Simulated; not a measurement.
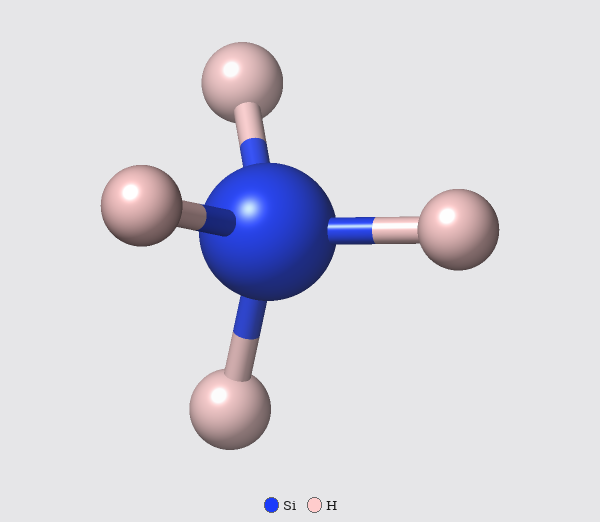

Ball-and-stick drawing of a structure. Every bond is drawn as one stick, whatever its order.

> Give the formula.

SiH₄, 5 atoms: 1 silicon and 4 hydrogen.

> Which point group does it belong to?

Td.

More results for the same structure follow; atom numbers are the same in all pictures, views and colours differ. The geometry was computed by an optimisation with PBE0-D4/def2-TZVP.

**Charges**

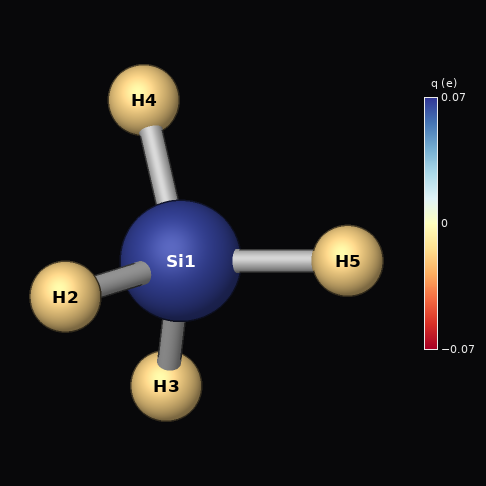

Atoms are coloured by their Mulliken charges. Level of theory: RKS PBE0-D4/def2-TZVP.

Give the Mulliken charges atom by atom.

```json
{"atom": "Si1", "value (e)": "0.07"}
{"atom": "H2", "value (e)": "−0.02"}
{"atom": "H3", "value (e)": "−0.02"}
{"atom": "H4", "value (e)": "−0.02"}
{"atom": "H5", "value (e)": "−0.02"}
```

**Vibrations**

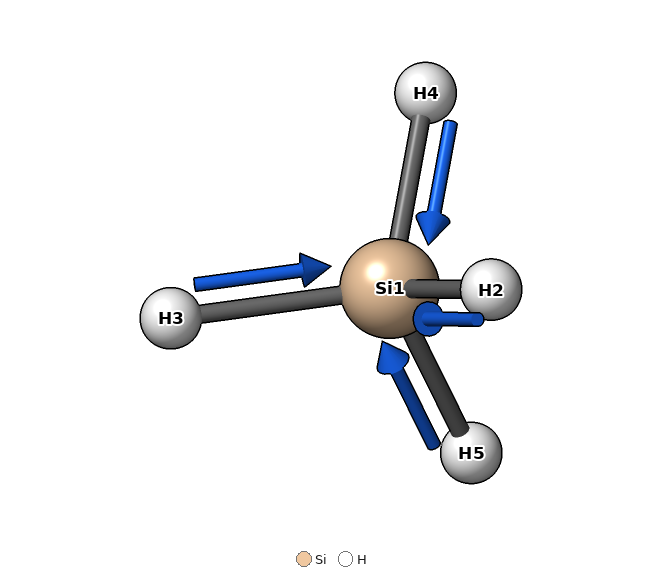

The arrows show one normal mode. Harmonic vibrations computed with RKS PBE0-D4/def2-TZVP at a stationary point of the same level.

> What kind of motion is it?

Mostly in-phase stretching of 4 Si–H bonds.

> At what wavenumber does it lie?

2235 cm⁻¹; it is mode 6 of 9 counted from the lowest.

**Thermal motion**

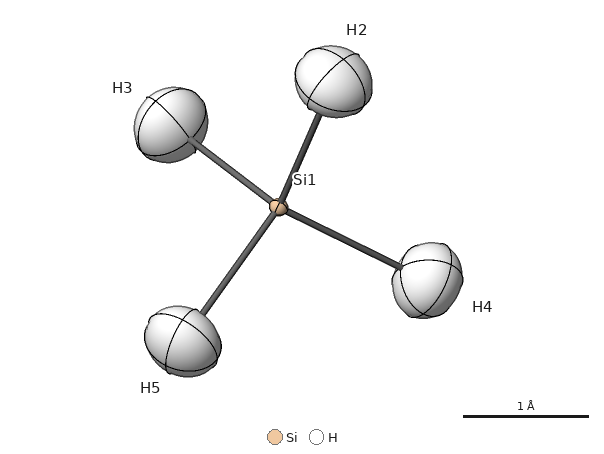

Displacement ellipsoids at the 50 % level, enlarged 2 times, from the internal vibrations of the free molecule (harmonic, no overall translation or rotation; no half-axis is drawn under 0.075 Å). Vibrations computed with RKS PBE0-D4/def2-TZVP. Temperature: 0 K (zero-point motion alone).

> Which atom has the largest mean-square displacement?

H2, H3, H4, H5, with U_eq = 0.0095 Å².

Give the displacement parameters, one line for each set of equivalent atoms.

```json
{"atom": "Si1", "U_eq (Å²)": "0.00007", "rms amplitudes (Å)": "0.008, 0.008, 0.008"}
{"atom": "H2, H3, H4, H5", "U_eq (Å²)": "0.0095", "rms amplitudes (Å)": "0.085, 0.103, 0.103"}
```

Mulliken values depend strongly on the basis set and can even reverse the polarity of a bond.

Wall-clock times with 5 atoms in the input: PBE0-D4/def2-TZVP relaxation, 1.1 s; PBE0-D4/def2-TZVP vibrational analysis, 4.8 s. They ran on 4 threads of Arm Neoverse V2. Launch command: `dft run in.yaml --threads 4 --pin off --events-out ev --progress --plain --max-ram 9574MiB`. Each time covers all that its run computed. The hosts were shared with other jobs. The program was a development build.
